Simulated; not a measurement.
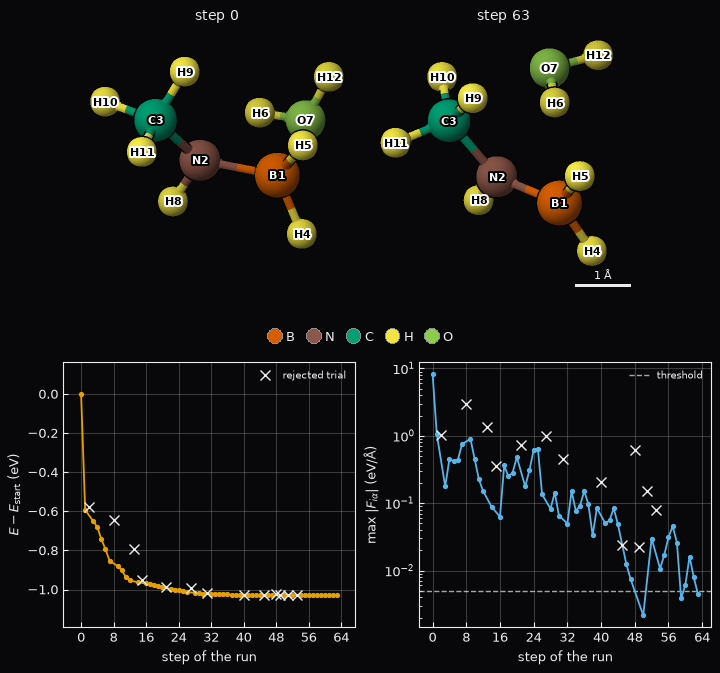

First and last geometry of a relaxation of CH8BNO (started from a transition state, displaced along its imaginary mode), with the history of the run. A ball-and-stick model, seen from a free direction.

The calculation used RKS PBE0-D4/def2-TZVP. Settings: force threshold 0.005 eV/Å; at most 200 steps.

Q: What do the curves and the structures tell?

A: It converged. The largest move after the best rigid fit is that of O7, 1.41 Å. Largest moves by element: O 1.41 Å, H 1.37 Å, B 0.87 Å, N 0.54 Å, C 0.14 Å. Near-neighbour distances that change, for instance: B1–O7 1.753 → 3.685 Å, H6–O7 0.857 → 0.964 Å, B1–N2 1.482 → 1.386 Å, B1–H5 1.215 → 1.198 Å. Bond angles that change, for instance: B1–N2–C3 120.7° → 127.0°, H4–B1–H5 116.6° → 122.5°, B1–N2–H8 115.1° → 119.3°. Over 50 accepted moves (63 points after the start) the energy falls by 1.029 eV. The largest force component goes from 8.3 to 0.0045 eV/Å. The line search rejected the trial steps at points 2, 8, 13, 15, 21, 27, 31, 40 and more of the run, counted from 0. The forces were under the threshold at step 50 (counted from 0), but the run went on from there.

Timing: the PBE0-D4/def2-TZVP run behind this (12 atoms in its input) took 4.2 min of wall time on 4 threads of Intel Xeon at 2.5 GHz. The command was `dft run in.yaml --threads 4 --pin off --events-out ev --progress --plain --max-ram 9574MiB`. The host was shared, so the time is rough. The program was a development build.
